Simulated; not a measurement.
# CH₈B₂OSi (SMILES OBCB[SiH3]): what the fields show

```xyz
13

O    -1.8398    1.4943    0.5184
B    -0.5028    1.5663    0.7166
C     0.2644    0.2573    1.1351
B     0.9505   -0.2517   -0.1518
Si    0.3109   -1.8255   -1.2383
H    -2.2322    2.3344    0.2688
H     0.0712    2.6104    0.5550
H    -0.4260   -0.4506    1.5972
H     1.0295    0.6035    1.8427
H     1.8960    0.3573   -0.5758
H    -0.0395   -1.3830   -2.6205
H    -0.8737   -2.5226   -0.6637
H     1.4121   -2.8249   -1.3689
```

Geometry: PBE0-D4/def2-TZVP.

Level of theory: RKS PBE0-D4/def2-TZVPP.

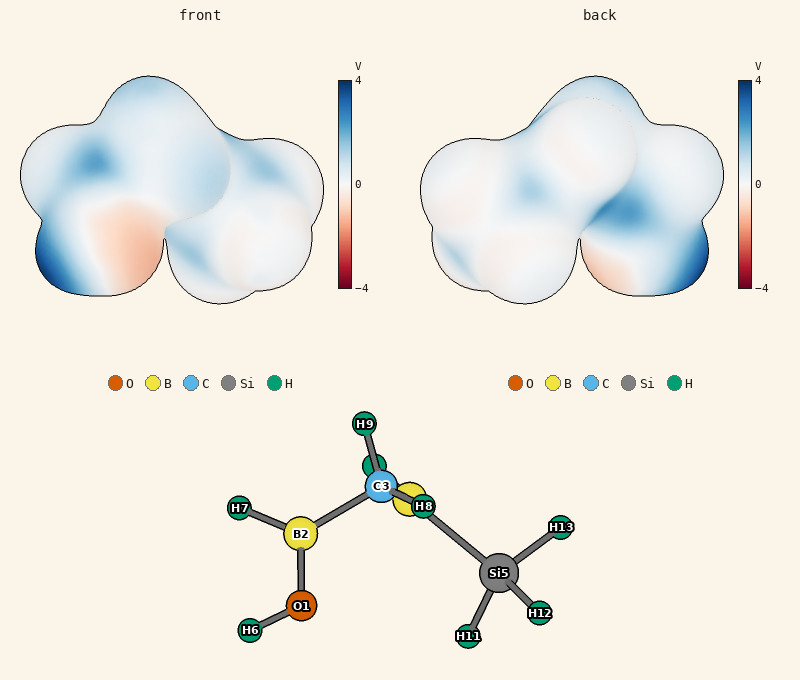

Figure 1. The electrostatic potential painted on the density surface at 0.004 e/bohr³, seen from the front and from behind; the colour scale runs from red (negative) to blue (positive). The bare structure is drawn below in the same view.

Where is the surface potential most negative and most positive?

Answer. The most negative region (about −1.3 V) lies over O1, the most positive (about +3.7 V) over H6. O1 is a likely acceptor of a hydrogen bond.

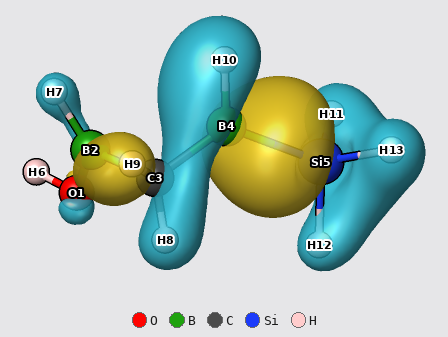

Figure 2. The HOMO at ±0.1 Å⁻³ᐟ² (yellow and cyan are the two phases), seen from one side.

Where does this orbital lie, and at what energy?

Answer. By Hirshfeld shares it lies mainly on Si5 (about 30 %), B4 (about 30 %), C3 (about 10 %) and H10 (about 10 %). Its energy is −7.79 eV.

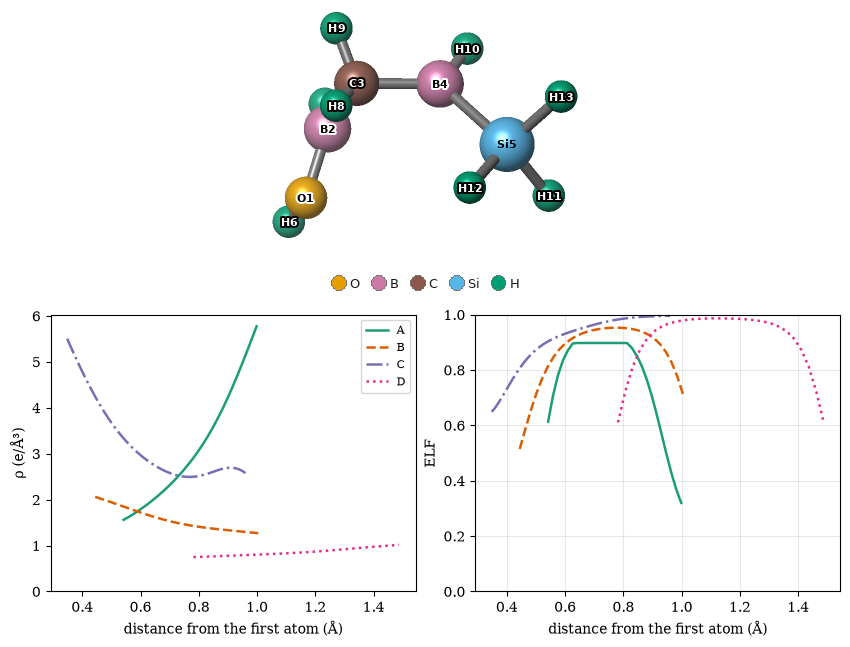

Figure 3. Electron density and ELF along straight lines between neighbouring atoms. The curves leave out the atomic cores. The structure is drawn too.

Which curve belongs to which contact (B–O, C–B, O–H and Si–B)? The first atom named is at distance zero.

Answer. Curve A: B–O (1.35 Å): ρ is about 2.2 e/Å³ halfway; the ELF peaks at about 0.90 between the atoms (a polar covalent bond). Curve B: C–B (1.54 Å): ρ at the midpoint is about 1.4 e/Å³; the ELF peaks at about 0.95 between the atoms; a shared electron pair. Curve C: O–H (0.96 Å): ρ is about 3.9 e/Å³ halfway; the ELF climbs to about 1 towards the hydrogen, as it does in any bond to H (a covalent bond by its length). Curve D: Si–B (2.02 Å): ρ is about 0.8 e/Å³ halfway; the ELF peaks at about 1 between the atoms: a shared electron pair.

Run time: the PBE0-D4/def2-TZVPP single point behind this (13 atoms in its input) took 3.2 s (wall time) on 4 threads of Arm Neoverse V1. The command was `dft run in.yaml --threads 4 --pin off --events-out ev --progress --plain --max-ram 10444MiB`. The host was shared, so the time is rough. The program was a development build.
